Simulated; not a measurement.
BAsH₃O: several calculations on one system

### Relaxation

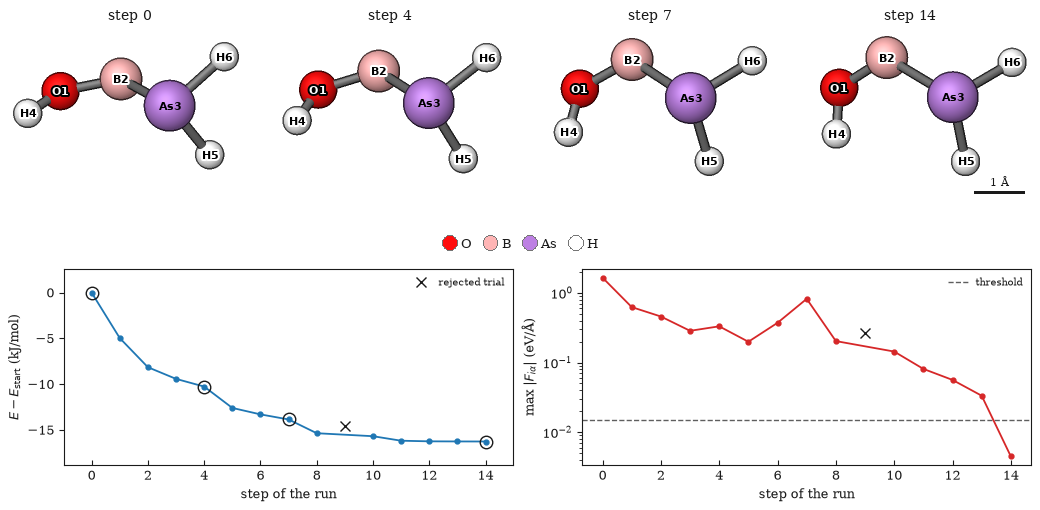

Frames of a relaxation of BAsH3O (multiplicity 2), marked on the history of the run. The picture is a ball-and-stick view, seen at a tilt.

The run was meant to prepare an end point of a later path (inversion) calculation, from a guessed geometry; whether the relaxed structure still is that end point isn't judged here.

Theory: UHF/def2-SVP. Set-up: collinear spin; force threshold 0.015 eV/Å; at most 40 steps.

Question: Describe the path.

Answer: The largest move after the best rigid fit is that of H4, 0.80 Å. By element the largest moves are H 0.80 Å, B 0.68 Å, As 0.19 Å, O 0.13 Å. Some distances before and after: O1–B2 1.302 → 1.325 Å, O1–H4 0.965 → 0.948 Å, As3–H5 1.503 → 1.515 Å. Among the angles between lasting bonds that change: B2–O1–H4 127.3° → 117.6°, B2–As3–H5 90.6° → 98.4°, H5–As3–H6 89.1° → 95.6°. Among other motions, groups turn about B2–As3 by about 65°. The energy falls by 16.3 kJ/mol in 13 accepted moves (14 points after the start). The largest force component goes from 1.7 to 0.0045 eV/Å. The line search rejected the trial step at point 9 of the run, counted from 0. Cost: 31 s on 1 thread of Arm Neoverse V1, on a shared host, peak memory 0.16 GiB. From step 0 to 4: H4 moves most (0.24 Å), energy −10.3 kJ/mol. From step 4 to 7: H4 moves most (0.40 Å), energy −3.59 kJ/mol. From step 7 to 14: H4 moves most (0.21 Å), energy −2.41 kJ/mol.

### Relaxation

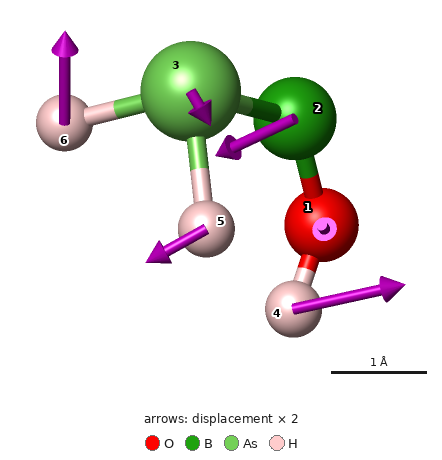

A relaxation of BAsH3O (multiplicity 2). The starting structure is drawn; purple arrows show the displacements, 2 times their true length. The two geometries are superimposed by the best rigid fit.

A ball-and-stick model, seen from a free direction.

The run was meant to prepare an end point of a later path (inversion) calculation, from a guessed geometry; whether the relaxed structure still is that end point isn't judged here.

Theory: UHF/def2-SVP. (collinear spin; force threshold 0.015 eV/Å; at most 40 steps)

What did the optimiser do to the structure, and how much energy did it gain?

After 9 accepted moves (10 points after the start) the energy has fallen by 0.227 eV. Largest force component: 1.5 eV/Å at the start, 0.0047 eV/Å at the end. The line search rejected the trial step at point 8 of the run, counted from 0. The largest move after the best rigid fit is that of H4, 0.63 Å. By element the largest moves are H 0.63 Å, B 0.53 Å, As 0.22 Å, O 0.18 Å. Some distances before and after: O1–B2 1.302 → 1.325 Å, O1–H4 0.965 → 0.948 Å, As3–H5 1.503 → 1.515 Å. Among the angles between lasting bonds that change: B2–O1–H4 127.3° → 117.7°, B2–As3–H5 90.6° → 98.5°, H5–As3–H6 89.1° → 95.7°. Among other motions, groups turn about B2–As3 by about 60°. Cost: 23 s on 1 thread of Arm Neoverse V1, with other jobs on the host, peak memory 0.16 GiB.

### Path

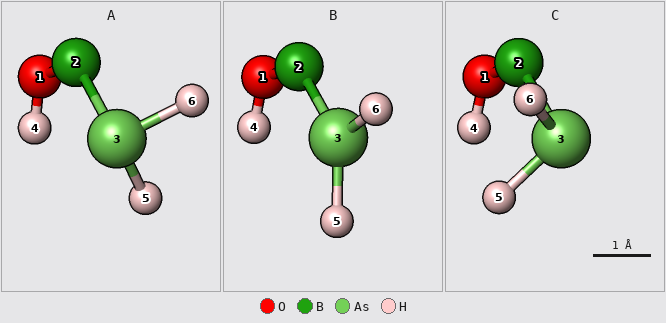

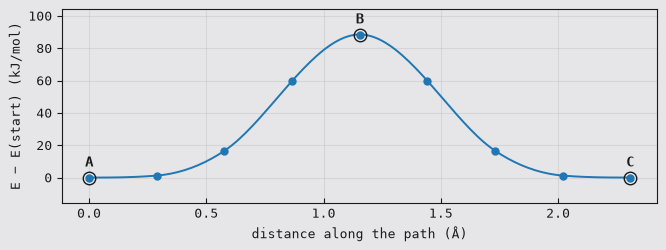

A search for the minimum-energy path of BAsH₃O (multiplicity 2) by the nudged elastic band. Images are numbered from 0 (start) to 8 (end). Frames A to C are images 0, 4, 8. Style: ball-and-stick. Shown from a free direction.

The calculation used UHF/def2-SVP. Set-up: 7 movable images; climbing image; force threshold 0.05 eV/Å; iteration limit 60; starting path by image-dependent pair potential.

Question: Read off the barrier and say what moves.

Answer: The motion is an umbrella inversion at As3. No bond forms or breaks between the ends. Among the angles between lasting bonds that change up to the highest image: B2–As3–H5 98.4° → 129.3°, B2–As3–H6 95.9° → 119.5°. The two ends have the same energy, and the highest point, image 4, lies 88.5 kJ/mol above the start. The band converged in 6 iterations. The largest component of the band force went from 0.96 to 0.042 eV/Å. The climbing image converged on the top of the path. Its vibrational analysis gives one imaginary mode (672i cm⁻¹), as a transition state must have.

Cost: 83 s on 1 thread of Arm Neoverse V1 (shared host), peak memory 0.16 GiB.
